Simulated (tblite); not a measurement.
# Ge₂PH₆O₄: geometry relaxation (part 1 of 2)

Ge₂PH₆O₄, multiplicity 2, SMILES [O]P(=O)([O][GeH3])[O][GeH3], computed with GFN2-xTB geometry optimisation, gas phase (tblite 0.8.0).

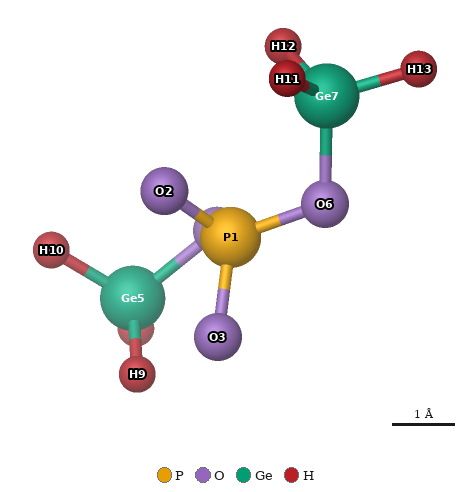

Figure 1. The input geometry (ball-and-stick view, seen at a tilt; atoms are numbered from 1 in the order of the input). Sticks mark near contacts. Bond lengths as drawn: Ge–H 1.52 to 1.58 Å, Ge–O 1.80 to 1.81 Å and O–P 1.54 to 1.69 Å.

Results in brief:

- outcome: converged
- total energy: −702.2538 eV
- hardware: 1 CPU thread, shared host
- wall time: 7.9 s
- peak memory: 0.18 GiB

Input:
```
{"job": {"kind": "relax", "xc": "GFN2-xTB", "basis": "xTB"}, "charge": 0, "multiplicity": 2}
P     -0.056107    -0.320265     0.644162
O      0.218703     1.030791     1.336471
O     -1.039159    -1.169259     1.726602
O     -0.930364    -0.159339    -0.796037
Ge    -2.645370     0.186283    -0.328349
O      1.402577    -1.144507     0.388149
Ge     2.765055    -0.033914    -0.009945
H     -3.644039    -0.232370    -1.398677
H     -2.950378    -0.609809     0.990924
H     -2.728950     1.725315    -0.002505
H      3.272011     0.712813     1.278769
H      2.367894     0.978472    -1.073621
H      3.911186    -0.914593    -0.600785
```

The first line tells a small driver script what to run in tblite; the rest is the geometry in Å.

Run as:
```bash
OMP_NUM_THREADS=1 python <driver script> task.json out
```

What the program printed:
```
step      E/eV     max force
  0    -700.60831    4.610
  1    -701.24682    2.848
  2    -701.38129    5.331
  3    -701.59236    0.731
  4    -701.63823    0.580
  5    -701.70585    0.731
  6    -701.74782    0.779
  7    -701.83855    0.618
  8    -701.86985    0.524
  9    -701.91991    0.509
 10    -701.94563    0.531
 11    -701.96201    0.365
 12    -701.97060    0.280
 13    -701.97840    0.275
 14    -701.98821    0.368
 15    -701.99730    0.303
 16    -702.00310    0.222
 17    -702.00805    0.242
 18    -702.01384    0.294
 19    -702.02055    0.293
 20    -702.02664    0.204
 21    -702.03031    0.113
 22    -702.03230    0.123
 23    -702.03415    0.111
 24    -702.03645    0.169
 25    -702.03920    0.199
 26    -702.04186    0.145
 27    -702.04384    0.133
 28    -702.04536    0.108
 29    -702.04676    0.113
 30    -702.04814    0.111
 31    -702.04926    0.088
 32    -702.05002    0.078
 33    -702.05070    0.078
 34    -702.05165    0.110
 35    -702.05302    0.137
 36    -702.05473    0.166
 37    -702.05649    0.141
 38    -702.05812    0.102
 39    -702.05958    0.140
 40    -702.06104    0.139
 41    -702.06277    0.099
 42    -702.06497    0.144
 43    -702.06771    0.161
 44    -702.07050    0.249
 45    -702.06124    0.630
 46    -702.07527    0.127
 47    -702.07724    0.143
 48    -702.08410    0.204
 49    -702.08638    0.184
 50    -702.09212    0.153
 51    -702.09494    0.139
 52    -702.09832    0.131
 53    -702.10131    0.186
 54    -702.10463    0.151
 55    -702.10757    0.150
 56    -702.11005    0.124
 57    -702.11253    0.160
 58    -702.11563    0.195
 59    -702.11901    0.161
 60    -702.12168    0.133
 61    -702.12330    0.127
 62    -702.12450    0.118
 63    -702.12624    0.133
 64    -702.12877    0.187
 65    -702.13147    0.185
 66    -702.13316    0.115
 67    -702.13434    0.085
 68    -702.13488    0.062
 69    -702.13588    0.115
 70    -702.13688    0.135
 71    -702.13793    0.107
 72    -702.13845    0.054
 73    -702.13871    0.036
 74    -702.13893    0.046
 75    -702.13921    0.055
 76    -702.13950    0.056
 77    -702.13971    0.053
 78    -702.13986    0.034
 79    -702.13998    0.027
 80    -702.14015    0.035
 81    -702.14041    0.047
 82    -702.14085    0.062
 83    -702.14149    0.065
 84    -702.14220    0.054
 85    -702.14266    0.059
 86    -702.14305    0.061
 87    -702.14379    0.083
 88    -702.14464    0.127
 89    -702.14599    0.136
 90    -702.14807    0.111
 91    -702.14884    0.104
 92    -702.14962    0.108
 93    -702.15052    0.049
 94    -702.15101    0.046
 95    -702.15165    0.054
 96    -702.15198    0.054
 97    -702.15236    0.048
 98    -702.15267    0.037
 99    -702.15292    0.032
100    -702.15309    0.031
101    -702.15325    0.028
102    -702.15343    0.034
103    -702.15363    0.039
104    -702.15384    0.034
105    -702.15403    0.036
106    -702.15423    0.041
107    -702.15446    0.046
108    -702.15470    0.045
109    -702.15493    0.044
110    -702.15514    0.042
111    -702.15541    0.050
112    -702.15586    0.065
113    -702.15653    0.092
114    -702.15729    0.094
115    -702.15796    0.071
116    -702.15850    0.069
117    -702.15896    0.048
118    -702.15931    0.042
119    -702.15958    0.047
120    -702.15981    0.045
121    -702.16001    0.035
122    -702.16019    0.034
123    -702.16034    0.025
124    -702.16044    0.027
125    -702.16056    0.027
126    -702.16070    0.038
127    -702.16088    0.042
128    -702.16103    0.034
129    -702.16115    0.030
130    -702.16125    0.024
131    -702.16137    0.031
132    -702.16154    0.034
133    -702.16180    0.044
134    -702.16213    0.051
135    -702.16251    0.049
136    -702.16289    0.050
137    -702.16332    0.064
138    -702.16381    0.083
139    -702.16429    0.076
140    -702.16467    0.050
141    -702.16494    0.050
142    -702.16514    0.037
143    -702.16529    0.036
144    -702.16541    0.028
145    -702.16554    0.022
146    -702.16561    0.023
147    -702.16568    0.017
148    -702.16573    0.019
149    -702.16577    0.018
150    -702.16581    0.020
151    -702.16584    0.017
152    -702.16587    0.013
153    -702.16590    0.014
154    -702.16593    0.017
155    -702.16597    0.021
156    -702.16603    0.029
157    -702.16613    0.047
158    -702.16631    0.070
159    -702.16662    0.088
160    -702.16702    0.084
161    -702.16746    0.056
162    -702.16786    0.047
163    -702.16826    0.073
164    -702.16898    0.113
165    -702.17002    0.163
166    -702.17175    0.232
167    -702.17394    0.167
168    -702.17447    0.265
169    -702.17852    0.135
170    -702.18067    0.123
171    -702.18332    0.220
172    -702.18605    0.130
173    -702.18885    0.118
174    -702.19155    0.187
175    -702.19386    0.165
176    -702.19749    0.192
177    -702.20113    0.229
178    -702.20553    0.225
179    -702.21202    0.294
180    -702.21890    0.210
181    -702.22577    0.170
182    -702.22995    0.221
183    -702.23213    0.171
184    -702.23534    0.120
185    -702.23787    0.168
186    -702.24120    0.110
187    -702.24297    0.070
188    -702.24362    0.082
189    -702.24416    0.068
190    -702.24497    0.050
191    -702.24546    0.054
192    -702.24614    0.060
193    -702.24667    0.073
194    -702.24734    0.079
195    -702.24805    0.067
196    -702.24866    0.051
197    -702.24912    0.058
198    -702.24957    0.067
199    -702.25007    0.063
200    -702.25054    0.044
201    -702.25054    0.044
202    -702.25325    0.050
203    -702.25359    0.022
204    -702.25375    0.008
205    -702.25377    0.002
```

Trajectory as extended XYZ (Å, eV, eV/Å), 27 frames, from step=0 to step=205:
```
13
Properties=species:S:1:pos:R:3:forces:R:3 step=0 energy=-700.60831
P    -0.0561   -0.3203    0.6442   -0.7740  -0.4480   3.1840
O     0.2187    1.0308    1.3365   -0.3310  -2.3710  -1.7740
O    -1.0392   -1.1693    1.7266    2.5390   2.0160  -3.2780
O    -0.9304   -0.1593   -0.7960    0.7810  -0.4260   1.8190
Ge   -2.6454    0.1863   -0.3283   -0.0050   0.5160   0.9580
O     1.4026   -1.1445    0.3881   -2.4470   1.4320  -0.2470
Ge    2.7651   -0.0339   -0.0099    0.6490   0.4760   0.3030
H    -3.6440   -0.2324   -1.3987    0.4120  -0.0690  -0.1950
H    -2.9504   -0.6098    0.9909    0.2330   0.1600  -0.4750
H    -2.7290    1.7253   -0.0025    0.0930  -0.6970  -0.2110
H     3.2720    0.7128    1.2788   -0.3610  -0.4860  -0.5980
H     2.3679    0.9785   -1.0736   -0.1370  -0.1720   0.1600
H     3.9112   -0.9146   -0.6008   -0.6520   0.0680   0.3540
13
Properties=species:S:1:pos:R:3:forces:R:3 step=8 energy=-701.86985
P    -0.0562   -0.3172    0.6919    0.0960  -0.1250   0.0670
O     0.2288    1.0400    1.2745   -0.0450  -0.1170  -0.0780
O    -0.8232   -1.1641    1.6641    0.3320   0.0120   0.2230
O    -0.9478   -0.2024   -0.6365    0.2120   0.0460  -0.1600
Ge   -2.6183    0.2000   -0.2450   -0.0140   0.0730  -0.0560
O     1.2967   -1.0002    0.2276   -0.4270  -0.1690   0.0370
Ge    2.7123    0.0075   -0.0103    0.1230   0.0870  -0.0630
H    -3.4298   -0.2310   -1.4074    0.0400  -0.1260  -0.4340
H    -2.9649   -0.5963    0.9382   -0.2280  -0.1830   0.4350
H    -2.6929    1.6639   -0.0332    0.0440   0.3200   0.0750
H     3.1905    0.6346    1.2458   -0.0980   0.1190   0.2790
H     2.3248    0.9752   -1.0507   -0.0700   0.3790  -0.2470
H     3.7233   -0.9603   -0.5039    0.0370  -0.3150  -0.0790
13
Properties=species:S:1:pos:R:3:forces:R:3 step=16 energy=-702.00310
P    -0.0305   -0.3485    0.6885   -0.0130   0.0630   0.0760
O     0.2358    1.0220    1.2549    0.1050   0.0360   0.0870
O    -0.6797   -1.1572    1.7689    0.0430  -0.0160   0.0580
O    -0.9711   -0.2191   -0.5830    0.0300  -0.2080  -0.0720
Ge   -2.6575    0.2001   -0.2260    0.0750   0.0180  -0.0890
O     1.2936   -1.0047    0.1541   -0.1910  -0.0240  -0.0470
Ge    2.7090    0.0368   -0.0491    0.0220  -0.0230   0.0170
H    -3.2902   -0.2453   -1.5164    0.0230   0.0650   0.0440
H    -3.0494   -0.5801    0.9789   -0.1540   0.0010   0.0290
H    -2.6680    1.6894   -0.0222   -0.0510  -0.0170  -0.0250
H     3.0792    0.6308    1.2789   -0.0160   0.0000  -0.0280
H     2.3301    1.0723   -1.0691    0.0840  -0.0050   0.0090
H     3.6416   -1.0468   -0.5032    0.0430   0.1100  -0.0610
13
Properties=species:S:1:pos:R:3:forces:R:3 step=24 energy=-702.03645
P    -0.0195   -0.3646    0.7160    0.0250   0.0020   0.0250
O     0.2750    1.0068    1.2666    0.0060   0.0380  -0.0420
O    -0.6223   -1.1359    1.8478    0.0500  -0.0590   0.0470
O    -0.9905   -0.3067   -0.5309   -0.0470   0.0070  -0.0310
Ge   -2.6588    0.1918   -0.2327   -0.0860   0.0710  -0.0750
O     1.2809   -1.0124    0.1116   -0.0730  -0.0600   0.0350
Ge    2.6974    0.0277   -0.0568    0.1520   0.0750  -0.0020
H    -3.2507   -0.2179   -1.5528    0.0120   0.0190   0.0590
H    -3.1695   -0.5404    0.9613   -0.0680  -0.0490   0.0030
H    -2.6766    1.6834   -0.0303    0.0470  -0.0220  -0.0300
H     3.0248    0.6271    1.2784    0.0370  -0.0600  -0.0100
H     2.3938    1.1029   -1.0663   -0.0360  -0.0330  -0.0050
H     3.6591   -1.0121   -0.5567   -0.0190   0.0700   0.0250
13
Properties=species:S:1:pos:R:3:forces:R:3 step=32 energy=-702.05002
P    -0.0087   -0.3776    0.7344    0.0540   0.0000   0.0080
O     0.2952    1.0138    1.2324   -0.0450   0.0180  -0.0270
O    -0.5308   -1.1423    1.9099   -0.0230   0.0160   0.0370
O    -1.0353   -0.3638   -0.4684    0.0250  -0.0340  -0.0120
Ge   -2.6903    0.1998   -0.2322    0.0070   0.0170  -0.0380
O     1.2816   -1.0123    0.0941    0.0020  -0.0250  -0.0590
Ge    2.7013    0.0418   -0.0563    0.0240  -0.0180   0.0060
H    -3.2322   -0.1970   -1.5740   -0.0200   0.0050   0.0060
H    -3.2974   -0.5326    0.9221   -0.0030   0.0210   0.0010
H    -2.6440    1.6911   -0.0524    0.0050  -0.0240   0.0270
H     3.0310    0.5863    1.2968    0.0350   0.0130  -0.0050
H     2.3944    1.1094   -1.0705   -0.0540   0.0260   0.0500
H     3.6783   -0.9672   -0.5808   -0.0080  -0.0130   0.0060
13
Properties=species:S:1:pos:R:3:forces:R:3 step=40 energy=-702.06104
P     0.0065   -0.3992    0.7348    0.0350   0.0250   0.0280
O     0.2878    1.0251    1.1529   -0.0240   0.0070  -0.0590
O    -0.4105   -1.1031    1.9887    0.0000   0.0270  -0.0230
O    -1.0805   -0.4872   -0.4056   -0.0070  -0.0240  -0.0160
Ge   -2.6995    0.1976   -0.2499   -0.0420   0.0410  -0.0220
O     1.2857   -1.0147    0.0523    0.0250  -0.0390   0.0340
Ge    2.7126    0.0458   -0.0524   -0.1050  -0.0790   0.0440
H    -3.2258   -0.1677   -1.6073    0.0310   0.0050   0.0210
H    -3.4297   -0.4823    0.8689    0.0460  -0.0240   0.0200
H    -2.5912    1.6804   -0.0381    0.0480  -0.0290  -0.0010
H     3.0750    0.5508    1.3073    0.0030  -0.0060   0.0510
H     2.3250    1.1529   -0.9869    0.0280   0.0590  -0.0220
H     3.6875   -0.9488   -0.6096   -0.0380   0.0390  -0.0540
13
Properties=species:S:1:pos:R:3:forces:R:3 step=48 energy=-702.08410
P     0.0087   -0.4207    0.7332   -0.0130   0.0190   0.0910
O     0.2714    1.0538    0.9725    0.0610  -0.1650  -0.0780
O    -0.2878   -1.0148    2.0717   -0.0860   0.0720   0.0490
O    -1.1416   -0.6548   -0.3172    0.0000   0.0160  -0.0550
Ge   -2.6937    0.1930   -0.2629    0.0640   0.0200   0.0190
O     1.2716   -1.0681    0.0413    0.0900   0.1830  -0.0150
Ge    2.6658    0.0431   -0.0215   -0.0300  -0.0490  -0.0280
H    -3.1783   -0.1322   -1.6446    0.0110   0.0000   0.0230
H    -3.5145   -0.4396    0.8196   -0.0130  -0.0420   0.0210
H    -2.4629    1.6517   -0.0143    0.0320  -0.0110  -0.0270
H     3.0937    0.4820    1.3450   -0.0580  -0.0640   0.0670
H     2.2837    1.2334   -0.8570   -0.0830   0.0270  -0.0260
H     3.6270   -0.8772   -0.7105    0.0260  -0.0070  -0.0410
13
Properties=species:S:1:pos:R:3:forces:R:3 step=56 energy=-702.11005
P    -0.0110   -0.4135    0.7178    0.0500   0.0160   0.0060
O     0.2956    1.0695    0.8535    0.0410  -0.1180  -0.0010
O    -0.4312   -0.9164    2.0588    0.0380   0.0760  -0.0870
O    -1.0976   -0.6805   -0.3958    0.0090   0.0930   0.0090
Ge   -2.6373    0.1871   -0.2528    0.0580  -0.0560   0.0210
O     1.2815   -1.0969    0.1135    0.0480  -0.0310   0.0170
Ge    2.6417    0.0453   -0.0019   -0.0720  -0.0330  -0.0060
H    -3.1983   -0.1361   -1.5984   -0.0240   0.0200  -0.0880
H    -3.3846   -0.4824    0.8533   -0.0730   0.0090   0.0850
H    -2.3660    1.6369   -0.0049   -0.0080  -0.0100  -0.0200
H     3.0730    0.4072    1.3898    0.0130   0.0040  -0.0450
H     2.1881    1.2614   -0.7867   -0.0230  -0.0620   0.0540
H     3.5890   -0.8320   -0.7911   -0.0580   0.0920   0.0550
13
Properties=species:S:1:pos:R:3:forces:R:3 step=64 energy=-702.12877
P    -0.0057   -0.4202    0.7006    0.0850  -0.0190  -0.0170
O     0.3906    1.0533    0.7614    0.0560  -0.0050   0.0210
O    -0.5015   -0.8249    2.0405    0.0210  -0.0220   0.0150
O    -1.0570   -0.6771   -0.4408   -0.1770   0.0430  -0.0420
Ge   -2.6211    0.1626   -0.2432    0.1290  -0.0270   0.0030
O     1.2948   -1.1605    0.1623   -0.0270  -0.0320   0.0480
Ge    2.6010    0.0426    0.0336   -0.0930  -0.0120  -0.0260
H    -3.2089   -0.1176   -1.5896   -0.0090  -0.0360  -0.0360
H    -3.3562   -0.4846    0.8905    0.0230   0.0190  -0.0260
H    -2.3061    1.6059   -0.0186   -0.0480   0.0400   0.0230
H     3.0853    0.3566    1.4091    0.0390   0.0650   0.0650
H     2.0734    1.2549   -0.7127   -0.0110  -0.0040   0.0050
H     3.5543   -0.7413   -0.8379    0.0130  -0.0100  -0.0340
13
Properties=species:S:1:pos:R:3:forces:R:3 step=72 energy=-702.13845
P     0.0002   -0.4354    0.7079    0.0200  -0.0150   0.0160
O     0.4755    1.0209    0.7764   -0.0050   0.0120   0.0260
O    -0.5295   -0.8517    2.0278   -0.0060   0.0080  -0.0510
O    -1.0417   -0.6142   -0.4628    0.0180  -0.0170   0.0480
Ge   -2.6183    0.1771   -0.2494    0.0120  -0.0370   0.0220
O     1.2931   -1.2017    0.1811   -0.0100  -0.0110   0.0150
Ge    2.5718    0.0410    0.0573   -0.0190   0.0260  -0.0140
H    -3.2070   -0.1422   -1.5897    0.0050   0.0160   0.0000
H    -3.3219   -0.4856    0.8958    0.0170   0.0230  -0.0360
H    -2.3668    1.6359   -0.0221   -0.0120   0.0090  -0.0100
H     3.0915    0.3994    1.4129    0.0050  -0.0170   0.0070
H     2.0582    1.2284   -0.7433   -0.0160   0.0110  -0.0180
H     3.5380   -0.7223   -0.8368   -0.0100  -0.0100  -0.0060
13
Properties=species:S:1:pos:R:3:forces:R:3 step=80 energy=-702.14015
P     0.0083   -0.4445    0.7218   -0.0140  -0.0150   0.0290
O     0.5002    1.0096    0.7872   -0.0060  -0.0090   0.0120
O    -0.5280   -0.8612    2.0373    0.0000   0.0010  -0.0180
O    -1.0352   -0.6098   -0.4484    0.0170  -0.0070   0.0020
Ge   -2.6111    0.1794   -0.2504   -0.0180  -0.0220   0.0030
O     1.2961   -1.2138    0.1887   -0.0230   0.0190   0.0180
Ge    2.5550    0.0554    0.0589   -0.0060   0.0030  -0.0070
H    -3.1889   -0.1391   -1.5943    0.0010  -0.0010  -0.0210
H    -3.3279   -0.4805    0.8854    0.0130   0.0120  -0.0070
H    -2.3829    1.6434   -0.0333    0.0210   0.0120   0.0080
H     3.0877    0.3920    1.4143    0.0180   0.0050  -0.0130
H     2.0512    1.2315   -0.7689    0.0050  -0.0090   0.0010
H     3.5184   -0.7128   -0.8431   -0.0070   0.0110  -0.0080
```

Hardware used: one thread of Arm Neoverse V2. The machine was shared with other jobs.
